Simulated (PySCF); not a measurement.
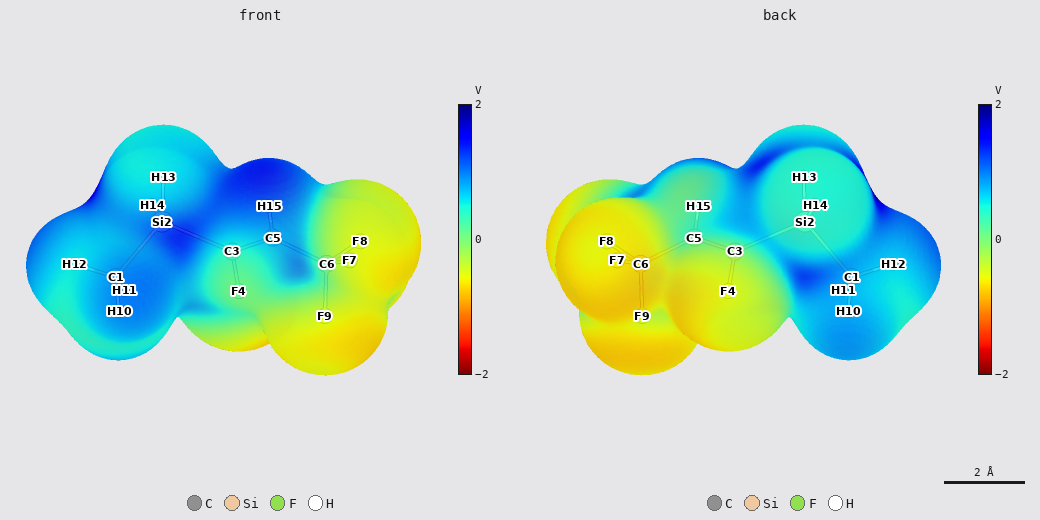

*C4H6F4Si. The electrostatic potential painted on the density surface at 0.002 e/bohr³, seen from the front and from behind; red is negative and blue positive.*

Geometry: GFN2-xTB.

Level of theory: CAM-B3LYP/def2-SVPD, SCF density, gas phase (PySCF).

```xyz
15

C    -2.5043   -0.3977    0.7700
Si   -1.5314    0.4556   -0.6136
C     0.2661   -0.1731   -0.4698
F     0.3943   -1.4927   -0.6881
C     1.3484    0.5366   -0.1743
C     2.7242   -0.0457   -0.0643
F     3.1394   -0.6386   -1.1960
F     3.6336    0.9014    0.2201
F     2.8272   -0.9690    0.9079
H    -2.4352   -1.4798    0.6856
H    -2.1278   -0.1197    1.7518
H    -3.5560   -0.1300    0.7306
H    -1.4663    1.9098   -0.4603
H    -1.9943    0.0569   -1.9433
H     1.2778    1.5942    0.0047
```

Question: Which sites attract a positive test charge, and which a negative one?

Answer: A positive charge is drawn to the negative regions and a negative charge to the positive ones. The most negative region (about −0.8 V) lies over F4, F7 and F9, the most positive (about +1.7 V) over Si2.

Question: How polar is the molecule by this calculation?

Answer: Its dipole moment is 4.12 D.

Time and hardware: the TDDFT CAM-B3LYP/def2-SVPD run behind this (15 atoms in its input) took 1.7 min on one thread of Arm Neoverse V1, with a peak memory of 1.1 GiB. The host was shared with other jobs.
